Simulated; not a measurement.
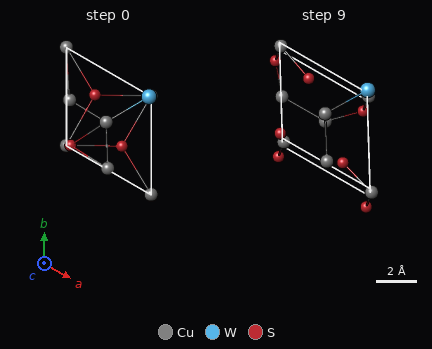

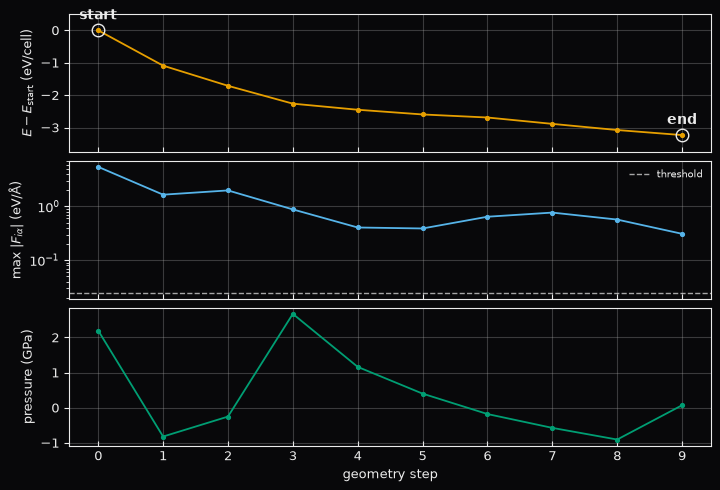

First and last geometry of a relaxation of crystalline Cu4WS4 (a generated structure, set up in P1) (coarse preliminary run), with the history of the run. Style: ball-and-stick. Shown: the cell of the calculation, along the c axis.

Method: DFT PBE, scalar-relativistic, plane waves, PAW. Set-up: plane-wave cutoff 420 eV; k-point mesh 6 × 6 × 4; occupations gaussian; smearing width 0.2 eV; no spin polarisation; cell and atoms relaxed; force threshold 0.025 eV/Å; at most 60 steps.

Question: What do the curves and the structures tell?

Answer: The run was cut off at its time limit before the relaxation converged, so the last structure is only a point on the way. Over 9 geometry steps the energy falls by 3.232 eV per cell of the calculation. The largest force component goes from 5.5 to 0.31 eV/Å. The pressure goes from 2.20 to 0.07 GPa. The atom that moves furthest relative to the cell is an S atom (1.21 Å roughly along [1 −2 −1]). Largest moves by element: S 1.21 Å, Cu 0.62 Å, W 0.26 Å. The volume changes by +6.7 %, with a 4.981 → 5.152 Å (+3.4 %), b 5.013 → 4.887 Å (−2.5 %), c 8.760 → 9.430 Å (+7.6 %), α 92.5° → 87.7°, β 89.5° → 92.1°, γ 120.0° → 121.7°. Some distances before and after: Cu–S 3.312 → 2.271 Å, Cu–S 3.368 → 2.401 Å, Cu–S 2.944 → 3.867 Å, Cu–S 2.925 → 3.756 Å. New near contacts form, among them: S–S (2.78 → 2.03 Å). Bond angles that change, for instance: W–Cu–W 176.2° → 142.6°, Cu–S–W 175.9° → 145.3°, W–Cu–W 165.8° → 139.8°. The space group stays P1 (No. 1).

Cost: the PBE cell relaxation behind this (9 atoms in its input) was stopped at its time limit after 9.8 min of wall time on one thread of Intel Xeon 6975P-C (Granite Rapids), with a peak memory of 0.92 GiB. The command was `dft run input.yaml --threads 1 --pin off --max-ram 2560MiB --backend cpu --events-out ev --progress --plain --runs-dir out`. The host was shared with other jobs. The program was a development build.
